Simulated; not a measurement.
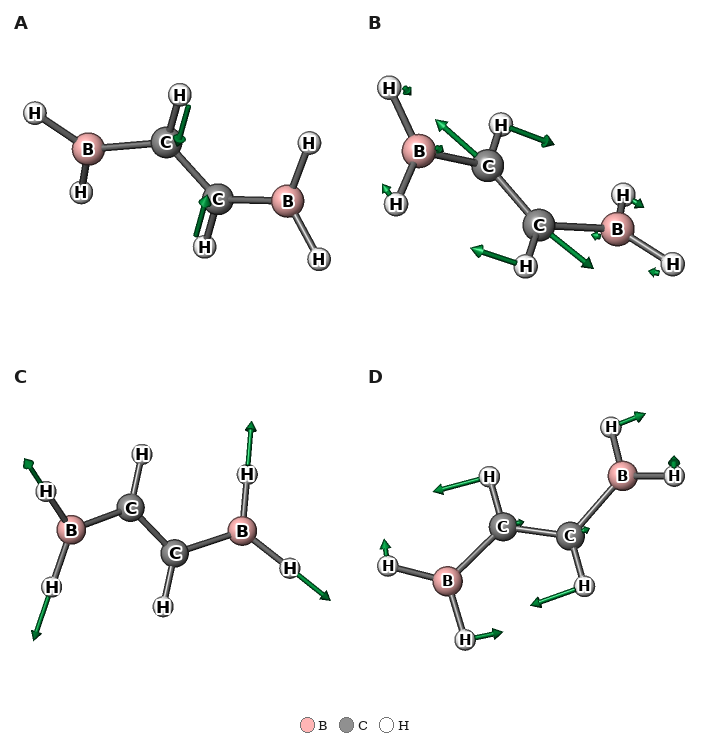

4 normal modes of one molecule or complex, as arrows. Harmonic vibrations computed with RKS PBE0-D4/def2-TZVP at a stationary point of the same level.

> Match the panels to the wavenumbers 1270 cm⁻¹, 1640 cm⁻¹, 2585 cm⁻¹, 3119 cm⁻¹.

A: 3119 cm⁻¹, in-phase stretching of 2 C–H bonds
B: 1640 cm⁻¹
C: 2585 cm⁻¹, in-phase stretching of 4 B–H bonds
D: 1270 cm⁻¹

Run time: a run of the PBE0-D4/def2-TZVP vibrational analysis behind this (10 atoms in its input) needed 2 min of wall time on 2 threads of Arm Neoverse V1. The host was shared, and the program was a development build.
